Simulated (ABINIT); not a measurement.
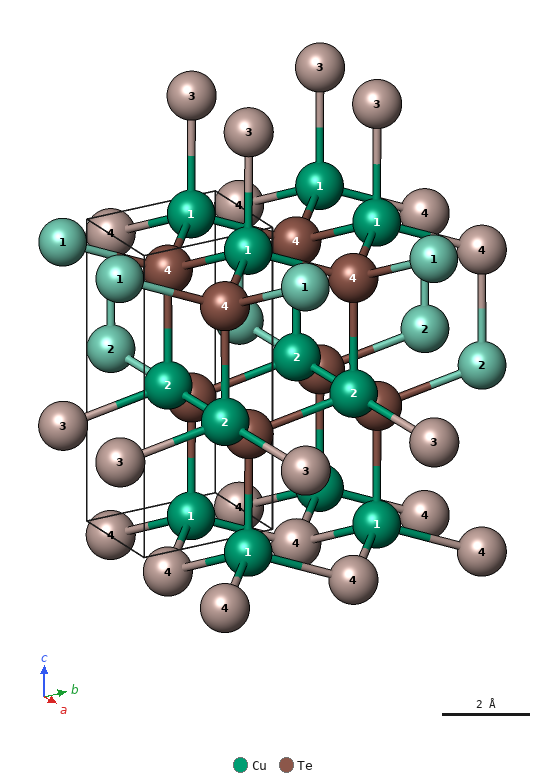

*The structure as given in the input (ball-and-stick view of the cell of the calculation, repeated 2 × 2 × 1, seen slightly off an axis; neighbours outside the cell are drawn fainter; atoms are numbered from 1 in the order of the input). An atom can appear more than once, as a periodic image.*

Near neighbours in the periodic cell (some may lie outside the picture): Cu has 4 Te at 2.63 to 2.78 Å; Te has 4 Cu at 2.63 to 2.78 Å.

# CuTe: single-point calculation (part 1 of 3)

- system: CuTe (P1, 4 atoms in the cell)
- method: Kohn-Sham DFT of a periodic cell, LDA-PZ, HGH LDA, no spin polarisation (ABINIT 10.8.3)

The structure was made by swapping elements on the sites of another compound; it need not be a known phase.

**Input file**
```
pp_dirpath "./"
pseudos "Cu.hgh, Te.hgh"

acell 4.39310608 4.3931060828 7.12421838 Angstrom
rprim
     1.0000000000     0.0000000000     0.0000000000
    -0.4999999997     0.8660254040     0.0000000000
     0.0000000000     0.0000000000     1.0000000000
ntypat 2
znucl 29 52
natom 4
typat 1 1 2 2
xcart
     0.0259654535     2.5166318961    -0.0284612524
     2.2023563331     1.2729387032     3.5586325714
    -0.0089839019     2.5396075221     2.7542940679
     2.1990241622     1.2678976858     6.2853131689 Angstrom
chkprim 0
chksymtnons 0
tolsym 1.0e-6

ecut 18.0

kptopt 1
ngkpt 5 5 3
nshiftk 1
shiftk 0.0 0.0 0.0

ixc 2

nband 11
occopt 3
tsmear 0.00183747

nstep 100
tolvrs 1.0e-10

iomode 3
prtwf 0
prteig 0
prtebands 0
prtvol 2
prtden 1
prtvha 1
prtvclmb 1
prtpot 1
prtelf 1
```

Launch command:
```bash
abinit run.abi > log 2>&1
```

**What the program printed**
```
.Version 10.8.3 of ABINIT
 Symmetries : space group P1 (#  1); Bravais aP (primitive triclinic)
================================================================================
 Values of the parameters that define the memory need of the present run
     intxc =       0    ionmov =       0      iscf =       7    lmnmax =       6
     lnmax =       6     mgfft =      54  mpssoang =       3    mqgrid =    3001
     natom =       4  nloc_mem =       1    nspden =       1   nspinor =       1
    nsppol =       1      nsym =       1    n1xccc =       0    ntypat =       2
    occopt =       3   xclevel =       1
       mpw =        2946          nfft =       55296          nkpt =          38
================================================================================
================================================================================

--------------------------------------------------------------------------------
------------- Echo of variables that govern the present computation ------------
--------------------------------------------------------------------------------
 -outvars: echo values of preprocessed input variables --------
            acell      8.3017673333E+00  8.3017673386E+00  1.3462821599E+01 Bohr
              amu      6.35460000E+01  1.27600000E+02
          chkprim           0
      chksymtnons           0
             ecut      1.80000000E+01 Hartree
              ixc           2
         kptrlatt        5    0    0      0    5    0      0    0    3
          kptrlen      4.03884648E+01
            natom           4
            nband          11
            ngfft          32      32      54
             nkpt          38
            nstep         100
             nsym           1
           ntypat           2
           occopt           3
        prtebands           0
           prteig           0
           prtelf           1
           prtpot           1
         prtvclmb           1
           prtvha           1
           prtvol           2
            prtwf           0
            rprim      1.0000000000E+00  0.0000000000E+00  0.0000000000E+00
                      -4.9999999970E-01  8.6602540400E-01  0.0000000000E+00
                       0.0000000000E+00  0.0000000000E+00  1.0000000000E+00
          spgroup           1
           tolsym      1.00000000E-06
           tolvrs      1.00000000E-10
           tsmear      1.83747000E-03 Hartree
            typat      1  1  2  2
           xangst      2.5965453500E-02  2.5166318961E+00 -2.8461252400E-02
                       2.2023563331E+00  1.2729387032E+00  3.5586325714E+00
                      -8.9839019000E-03  2.5396075221E+00  2.7542940679E+00
                       2.1990241622E+00  1.2678976858E+00  6.2853131689E+00
            xcart      4.9067595850E-02  4.7557450434E+00 -5.3783972236E-02
                       4.1618503012E+00  2.4055055241E+00  6.7248409427E+00
                      -1.6977114133E-02  4.7991626841E+00  5.2048614585E+00
                       4.1555534108E+00  2.3959793818E+00  1.1877520505E+01
             xred      3.3665100000E-01  6.6148099997E-01 -3.9949999961E-03
                       6.6861299999E-01  3.3458399999E-01  4.9951200000E-01
                       3.3171500001E-01  6.6751999998E-01  3.8661000000E-01
                       6.6719200001E-01  3.3325900000E-01  8.8224600000E-01
            znucl       29.00000   52.00000

================================================================================

 chkinp: Checking input parameters for consistency.

================================================================================
== DATASET  1 ==================================================================

--- !DatasetInfo
iteration_state: {dtset: 1, }
dimensions: {natom: 4, nkpt: 38, mband: 11, nsppol: 1, nspinor: 1, nspden: 1, mpw: 2946, }
cutoff_energies: {ecut:  18.0, pawecutdg:  -1.0, }
electrons: {nelect:   1.40000000E+01, charge:   0.00000000E+00, occopt:   3.00000000E+00, tsmear:   1.83747000E-03, }
meta: {optdriver: 0, ionmov: 0, optcell: 0, iscf: 7, paral_kgb: 0, }
...

 Exchange-correlation functional for the present dataset will be:
  LDA: Perdew-Zunger-Ceperley-Alder - ixc=2
  J.P.Perdew and A.Zunger, PRB 23, 5048 (1981)

 Real(R)+Recip(G) space primitive vectors, cartesian coordinates (Bohr,Bohr^-1):
 R(1)=  8.3017673  0.0000000  0.0000000  G(1)=  0.1204563  0.0695455  0.0000000
 R(2)= -4.1508837  7.1895414  0.0000000  G(2)=  0.0000000  0.1390909  0.0000000
 R(3)=  0.0000000  0.0000000 13.4628216  G(3)=  0.0000000  0.0000000  0.0742786
 Unit cell volume ucvol=  8.0354062E+02 bohr^3
 Angles (23,13,12)=  9.00000000E+01  9.00000000E+01  1.20000000E+02 degrees

 getcut: wavevector=  0.0000  0.0000  0.0000  ngfft=  32  32  54
         ecut(hartree)=     18.000   => boxcut(ratio)=   2.01826

--- Pseudopotential description ------------------------------------------------
- pspini: atom type   1  psp file is ./Cu.hgh
    3    1    2    0      2001   0.00000      pspcod,pspxc,lmax,lloc,mmax,r2well

 pspatm : COMMENT -
  the projectors are not normalized,
  so that the KB energies are not consistent with
  definition in PRB44, 8503 (1991).
  However, this does not influence the results obtained hereafter.

- pspini: atom type   2  psp file is ./Te.hgh
    3    1    2    0      2001   0.00000      pspcod,pspxc,lmax,lloc,mmax,r2well

 pspatm : COMMENT -
  the projectors are not normalized,
  so that the KB energies are not consistent with
  definition in PRB44, 8503 (1991).
  However, this does not influence the results obtained hereafter.

   1.19515925E+03                                ecore*ucvol(ha*bohr**3)
--------------------------------------------------------------------------------

================================================================================

--- !BeginCycle
iteration_state: {dtset: 1, }
solver: {iscf: 7, nstep: 100, nline: 4, wfoptalg: 0, }
tolerances: {tolvrs: 1.00E-10, }
...

     iter   Etot(hartree)      deltaE(h)  residm     vres2
 ETOT  1  -17.535637881031    -1.754E+01 1.344E-02 4.139E+01
 ETOT  2  -17.553503298989    -1.787E-02 1.897E-03 2.267E+00
 ETOT  3  -17.553170849914     3.324E-04 7.723E-04 4.475E+00
 ETOT  4  -17.553661359543    -4.905E-04 9.519E-05 1.048E+00
 ETOT  5  -17.553810715253    -1.494E-04 1.358E-04 4.218E-03
 ETOT  6  -17.553811215085    -4.998E-07 4.490E-05 1.443E-04
 ETOT  7  -17.553811227900    -1.281E-08 6.280E-05 9.925E-06
 ETOT  8  -17.553811229001    -1.101E-09 2.665E-05 4.133E-07
 ETOT  9  -17.553811229043    -4.247E-11 3.945E-05 4.075E-08
 ETOT 10  -17.553811229047    -3.766E-12 1.429E-05 4.795E-09
 ETOT 11  -17.553811229047    -4.015E-13 3.001E-05 7.190E-10
 ETOT 12  -17.553811229047    -6.750E-14 1.450E-05 2.374E-11

 At SCF step   12       vres2   =  2.37E-11 < tolvrs=  1.00E-10 =>converged.

 Compute ELF
--------------------------------------------------------------------------------

 Compute kinetic energy density

 Compute gradient of the electron density
 Electron Localization Function (ELF) [min:0;max:1]
)     Maximum=    9.1570E-01  at reduced coord.    0.5000    0.4688    0.9259
)     Minimum=    0.0000E+00  at reduced coord.    0.3438    0.6563    0.0000
   Integrated=    3.0844E+02

--------------------------------------------------------------------------------
 End of ELF section

 Cartesian components of stress tensor (hartree/bohr^3)
  sigma(1 1)=  9.66434113E-04  sigma(3 2)=  2.66031357E-06
  sigma(2 2)=  9.54685016E-04  sigma(3 1)= -5.66133014E-06
  sigma(3 3)=  8.95144209E-04  sigma(2 1)= -2.25214241E-06

--- !ResultsGS
iteration_state: {dtset: 1, }
comment   : Summary of ground state results
lattice_vectors:
- [  8.3017673,   0.0000000,   0.0000000, ]
- [ -4.1508837,   7.1895414,   0.0000000, ]
- [  0.0000000,   0.0000000,  13.4628216, ]
lattice_lengths: [   8.30177,    8.30177,   13.46282, ]
lattice_angles: [ 90.000,  90.000, 120.000, ] # degrees, (23, 13, 12)
lattice_volume:   8.0354062E+02
convergence: {deltae: -6.750E-14, res2:  2.374E-11, residm:  1.450E-05, diffor: null, }
etotal    :  -1.75538112E+01
entropy   :   0.00000000E+00
fermie    :  -9.56867481E-02
cartesian_stress_tensor: # hartree/bohr^3
- [  9.66434113E-04,  -2.25214241E-06,  -5.66133014E-06, ]
- [ -2.25214241E-06,   9.54685016E-04,   2.66031357E-06, ]
- [ -5.66133014E-06,   2.66031357E-06,   8.95144209E-04, ]
pressure_GPa:  -2.7619E+01
xred      :
- [  3.3665E-01,   6.6148E-01,  -3.9950E-03, Cu]
- [  6.6861E-01,   3.3458E-01,   4.9951E-01, Cu]
- [  3.3172E-01,   6.6752E-01,   3.8661E-01, Te]
- [  6.6719E-01,   3.3326E-01,   8.8225E-01, Te]
cartesian_forces: # hartree/bohr
- [  9.50941266E-04,  -7.72287953E-04,  -5.55674398E-03, ]
- [  9.73660321E-04,  -1.45969471E-04,  -1.76132432E-03, ]
- [ -5.44672261E-04,  -2.56358603E-04,   5.62415673E-03, ]
- [ -1.37992933E-03,   1.17461603E-03,   1.69391157E-03, ]
force_length_stats: {min:   2.01781686E-03, max:   5.69017764E-03, mean:   3.96121348E-03, }
...

 Integrated electronic density in atomic spheres:
 ------------------------------------------------
 Atom  Sphere_radius  Integrated_density
    1        2.00000          0.35613170
    2        2.00000          0.36638149
    3        2.00000          2.04826598
    4        2.00000          2.04371272
================================================================================

 ----iterations are completed or convergence reached----

 Mean square residual over all n,k,spin=   12.474E-08; max=  14.500E-06
   0.0000  0.0000  0.0000    1  1.28213E-06 kpt; spin; max resid(k); each band:
  2.18E-16 7.56E-17 6.11E-16 4.47E-17 3.91E-17 2.78E-17 3.30E-17 9.64E-17
  4.88E-16 1.26E-16 1.28E-06
   0.2000  0.0000  0.0000    1  5.85807E-09 kpt; spin; max resid(k); each band:
  1.92E-16 7.59E-17 5.61E-16 1.93E-16 9.57E-17 3.13E-17 4.01E-17 9.77E-17
  1.37E-16 5.24E-16 5.86E-09
   0.4000  0.0000  0.0000    1  1.62506E-15 kpt; spin; max resid(k); each band:
  1.47E-16 8.13E-17 5.19E-16 1.30E-16 3.74E-16 3.11E-17 1.72E-16 2.96E-17
  5.37E-16 1.66E-16 1.63E-15
   0.0000  0.2000  0.0000    1  1.94611E-09 kpt; spin; max resid(k); each band:
  1.91E-16 7.49E-17 5.63E-16 1.99E-16 1.15E-16 1.83E-17 2.49E-17 9.18E-17
  1.37E-16 5.47E-16 1.95E-09
   0.2000  0.2000  0.0000    1  4.89927E-09 kpt; spin; max resid(k); each band:
  1.61E-16 7.40E-17 1.63E-16 4.72E-16 2.06E-16 3.57E-16 2.04E-17 1.02E-16
  1.01E-13 1.30E-11 4.90E-09
   0.4000  0.2000  0.0000    1  6.60575E-13 kpt; spin; max resid(k); each band:
  1.21E-16 9.02E-17 4.23E-16 8.07E-17 5.66E-16 2.23E-16 6.99E-17 1.30E-16
  1.70E-15 4.84E-16 6.61E-13
  -0.4000  0.2000  0.0000    1  1.28787E-08 kpt; spin; max resid(k); each band:
  1.73E-16 8.14E-17 2.13E-16 4.48E-16 1.72E-16 2.88E-16 4.39E-17 1.39E-16
  2.50E-13 5.00E-13 1.29E-08
  -0.2000  0.2000  0.0000    1  5.40075E-10 kpt; spin; max resid(k); each band:
  1.99E-16 7.72E-17 5.60E-16 2.25E-16 6.83E-17 2.86E-17 2.66E-17 1.13E-16
  1.38E-16 5.85E-16 5.40E-10
   0.0000  0.4000  0.0000    1  2.29325E-15 kpt; spin; max resid(k); each band:
  1.46E-16 7.87E-17 5.17E-16 1.51E-16 3.91E-16 1.90E-17 1.54E-16 1.66E-17
  5.52E-16 1.60E-16 2.29E-15
   0.2000  0.4000  0.0000    1  7.75873E-14 kpt; spin; max resid(k); each band:
  1.22E-16 8.66E-17 4.15E-16 9.93E-17 5.74E-16 2.28E-16 5.05E-17 1.18E-16
  1.74E-15 5.00E-16 7.76E-14
   0.4000  0.4000  0.0000    1  4.45675E-14 kpt; spin; max resid(k); each band:
  1.12E-16 1.09E-16 4.67E-16 3.94E-17 5.29E-16 1.93E-16 7.40E-17 1.94E-16
  1.62E-15 4.46E-16 4.46E-14
  -0.4000  0.4000  0.0000    1  1.60669E-15 kpt; spin; max resid(k); each band:
  1.50E-16 9.53E-17 5.27E-16 9.22E-17 3.28E-16 2.76E-17 2.33E-16 2.44E-17
  4.73E-16 2.00E-16 1.61E-15
  -0.2000  0.4000  0.0000    1  2.73335E-08 kpt; spin; max resid(k); each band:
  1.69E-16 8.02E-17 2.03E-16 4.61E-16 1.80E-16 2.91E-16 2.92E-17 1.29E-16
  1.33E-13 1.60E-11 2.73E-08
   0.0000  0.0000  0.3333    1  3.13836E-06 kpt; spin; max resid(k); each band:
  1.92E-16 1.25E-16 4.05E-16 2.40E-16 3.65E-17 5.71E-17 2.58E-17 3.61E-17
  2.28E-16 3.32E-16 3.14E-06
   0.2000  0.0000  0.3333    1  2.63088E-12 kpt; spin; max resid(k); each band:
  1.75E-16 1.31E-16 5.87E-16 2.00E-16 1.40E-16 3.82E-17 1.02E-16 3.91E-17
  5.02E-16 2.42E-15 2.63E-12
   0.4000  0.0000  0.3333    1  5.70598E-12 kpt; spin; max resid(k); each band:
  1.31E-16 1.03E-16 5.31E-16 2.31E-16 1.89E-16 4.27E-17 5.99E-17 1.09E-16
  5.41E-16 4.86E-16 5.71E-12
  -0.4000  0.0000  0.3333    1  1.05279E-11 kpt; spin; max resid(k); each band:
  1.33E-16 1.01E-16 4.98E-16 2.29E-16 1.93E-16 4.29E-17 4.51E-17 1.09E-16
  5.67E-16 4.16E-16 1.05E-11
  -0.2000  0.0000  0.3333    1  1.34082E-12 kpt; spin; max resid(k); each band:
  1.75E-16 1.29E-16 5.57E-16 1.92E-16 1.31E-16 4.31E-17 1.12E-16 3.89E-17
  4.22E-16 4.39E-16 1.34E-12
   0.0000  0.2000  0.3333    1  1.79381E-12 kpt; spin; max resid(k); each band:
  1.74E-16 1.28E-16 5.56E-16 1.95E-16 1.41E-16 2.52E-17 1.14E-16 2.53E-17
  4.19E-16 7.72E-16 1.79E-12
   0.2000  0.2000  0.3333    1  6.41530E-07 kpt; spin; max resid(k); each band:
  1.49E-16 1.09E-16 4.90E-16 3.32E-16 1.26E-16 1.91E-16 8.67E-17 1.05E-16
  1.26E-15 3.67E-13 6.42E-07
   0.4000  0.2000  0.3333    1  2.83668E-06 kpt; spin; max resid(k); each band:
  1.15E-16 9.87E-17 4.76E-16 4.03E-16 1.25E-16 1.02E-16 1.44E-16 1.32E-16
  1.08E-15 3.56E-11 2.84E-06
  -0.4000  0.2000  0.3333    1  2.31738E-06 kpt; spin; max resid(k); each band:
  1.47E-16 1.07E-16 4.87E-16 3.36E-16 1.30E-16 1.59E-16 1.40E-16 1.14E-16
  1.27E-15 3.32E-13 2.32E-06
  -0.2000  0.2000  0.3333    1  4.27280E-12 kpt; spin; max resid(k); each band:
  1.75E-16 1.33E-16 5.90E-16 2.08E-16 1.40E-16 3.48E-17 9.81E-17 3.42E-17
  5.76E-16 2.37E-15 4.27E-12
   0.0000  0.4000  0.3333    1  1.18769E-12 kpt; spin; max resid(k); each band:
  1.33E-16 9.98E-17 4.96E-16 2.34E-16 2.00E-16 3.08E-17 3.24E-17 1.05E-16
  5.74E-16 4.31E-16 1.19E-12
   0.2000  0.4000  0.3333    1  1.00261E-05 kpt; spin; max resid(k); each band:
  1.17E-16 9.43E-17 4.59E-16 4.06E-16 1.83E-16 9.12E-17 1.59E-16 1.16E-16
  1.20E-15 8.11E-13 1.00E-05
   0.4000  0.4000  0.3333    1  4.05039E-07 kpt; spin; max resid(k); each band:
  1.11E-16 1.04E-16 4.73E-16 4.26E-16 1.19E-16 9.38E-17 1.34E-16 1.54E-16
  1.19E-15 1.33E-12 4.05E-07
  -0.4000  0.4000  0.3333    1  4.06361E-13 kpt; spin; max resid(k); each band:
  1.29E-16 1.08E-16 5.49E-16 2.37E-16 1.63E-16 4.16E-17 3.86E-17 1.21E-16
  5.23E-16 4.68E-16 4.06E-13
  -0.2000  0.4000  0.3333    1  8.56887E-07 kpt; spin; max resid(k); each band:
  1.47E-16 1.08E-16 4.85E-16 3.46E-16 1.15E-16 1.68E-16 1.13E-16 1.09E-16
  1.45E-15 4.24E-13 8.57E-07
   0.0000 -0.4000  0.3333    1  4.93629E-12 kpt; spin; max resid(k); each band:
  1.31E-16 1.02E-16 5.34E-16 2.34E-16 1.98E-16 3.08E-17 4.54E-17 1.03E-16
  5.45E-16 4.91E-16 4.94E-12
   0.2000 -0.4000  0.3333    1  1.40052E-06 kpt; spin; max resid(k); each band:
  1.53E-16 1.06E-16 4.75E-16 3.32E-16 1.32E-16 1.55E-16 1.13E-16 1.06E-16
  1.33E-15 1.03E-12 1.40E-06
   0.4000 -0.4000  0.3333    1  3.10030E-12 kpt; spin; max resid(k); each band:
```

Timing: the LDA-PZ single point behind this (4 atoms in its input) took 51 s (wall time) on one thread of AMD EPYC 7R43 (Zen 3). The host was shared with other jobs.
